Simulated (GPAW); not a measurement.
**Solvation calculation of AlH2Br**

The run: solvation calculation of AlH2Br, SMILES [H][Al]([H])[Br]. Method and program: LDA (PW92)/real-space grid, RKS, scalar-relativistic datasets, continuum, electrostatics alone, water's cavity solvent DMSO (GPAW 26.7.0).

The geometry comes from this level: GFN2-xTB.

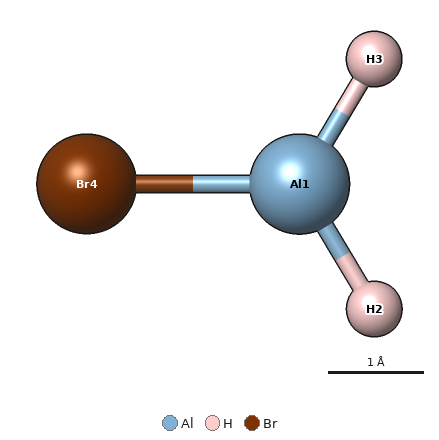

Fig. 1: The input geometry (ball-and-stick view, seen on its broad side; atoms are numbered from 1 in the order of the input). Sticks mark near contacts.

## The input (molecule.py)
```python
import numpy as np
from ase.io import read
from ase.units import Debye, kcal, mol
from gpaw import GPAW
from gpaw.solvation import EffectivePotentialCavity, GradientSurface, LinearDielectric, Power12Potential, SolvationGPAW

# Set up the molecule
molecule = read('molecule.xyz')
molecule.set_cell([13.0, 13.0, 13.0])
molecule.center()

# Calculator
calc = GPAW(mode='fd',
            h=0.18,
            xc='LDA',
            occupations={'name': 'fermi-dirac', 'width': 0.01},
            maxiter=120,
            legacy_gpaw=True,
            txt='molecule.txt')
molecule.calc = calc
e_gas = molecule.get_potential_energy()
mu_gas = np.linalg.norm(molecule.get_dipole_moment()) / Debye

# Dielectric constant of DMSO; cavity of the water model, electrostatics alone
solvent = dict(cavity=EffectivePotentialCavity(effective_potential=Power12Potential(atomic_radii={'H': 1.09}, u0=0.18),
                                               temperature=298.15, surface_calculator=GradientSurface()),
               dielectric=LinearDielectric(epsinf=46.7),
               interactions=[])
calc = SolvationGPAW(mode='fd',
                     occupations={'name': 'fermi-dirac', 'width': 0.01},
                     h=0.18,
                     xc='LDA',
                     maxiter=120,
                     txt='solvated.txt',
                     **solvent)
molecule.calc = calc
e_sol = molecule.get_potential_energy()
mu_sol = np.linalg.norm(molecule.get_dipole_moment()) / Debye
dg = (e_sol - e_gas) / (kcal / mol)
print(f'Electrostatic solvation energy = {dg:.2f} kcal/mol')
print(f'Dipole {mu_gas:.3f} D in gas, {mu_sol:.3f} D in solution')
```

## File molecule.xyz
```
4

Al     0.085960     0.143320     0.001240
H      1.619870     0.141230     0.011920
H     -0.640600     1.494120    -0.021230
Br    -1.065230    -1.778670     0.008060
```

Run on 1 thread of Arm Neoverse V2, 112 GiB of memory available, shared host.

Launch command:
```bash
python molecule.py
```

## What the program printed
```
Electrostatic solvation energy = -7.62 kcal/mol
Dipole 0.881 D in gas, 1.443 D in solution
```

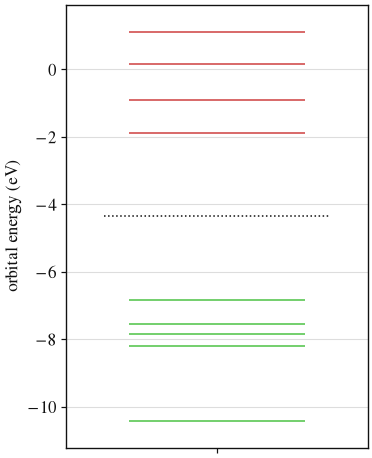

Fig. 2: Orbital energies near the frontier; the dotted line parts filled from empty levels, and levels within 0.02 eV of each other stand side by side. Highest filled −6.83 eV, lowest empty −1.89 eV, 4.94 eV apart.

## Key numbers

| quantity | value |
| --- | --- |
| outcome | converged |
| energy relative to the program's reference atoms | −13.2544 eV |
| HOMO | −6.83 eV |
| LUMO | −1.89 eV |
| dipole moment | 1.44 D |
| wall time | 78 s |
| peak memory | 1.1 GiB |
